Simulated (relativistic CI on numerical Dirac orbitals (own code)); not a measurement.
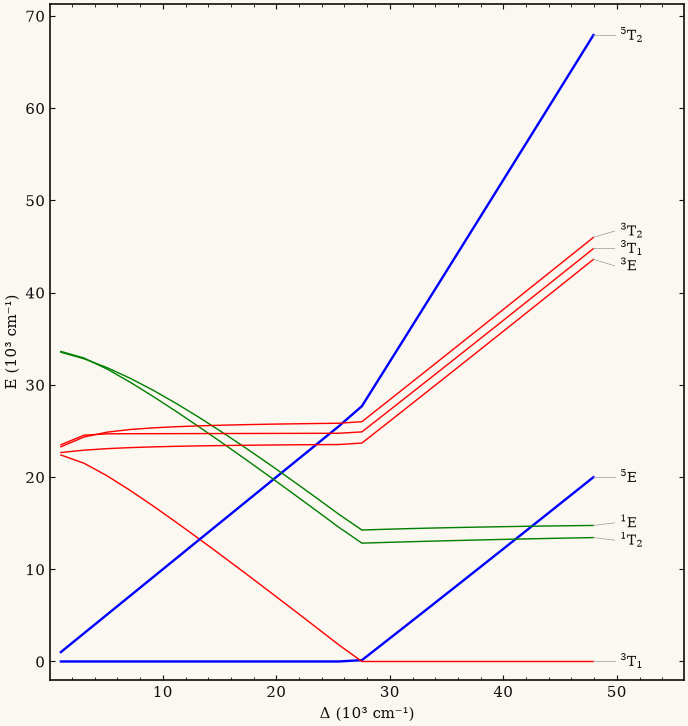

Term energies above the ground term against the cubic field splitting, with B = 1,020 cm⁻¹, C = 4,600 cm⁻¹. Parametric ligand-field model of a d shell (Racah B and C, crystal field, no spin-orbit coupling), computed by exact diagonalisation. Parity subscripts are left off.

> Which d count and geometry does this diagram belong to?

d⁴ in an octahedral field (d⁶ in a tetrahedral field gives the same diagram). The ground state changes: ⁵E from Δ = 1,020 cm⁻¹, then ³T₁ from Δ = 27,540 cm⁻¹. This is a change of spin, from S = 2.0 to S = 1.0, between Δ = 25,500 cm⁻¹ and Δ = 27,540 cm⁻¹. At Δ = 21,420 cm⁻¹ the lowest spin-allowed transitions from ⁵E go to ⁵T₂ at 21,400 cm⁻¹ (467 nm).
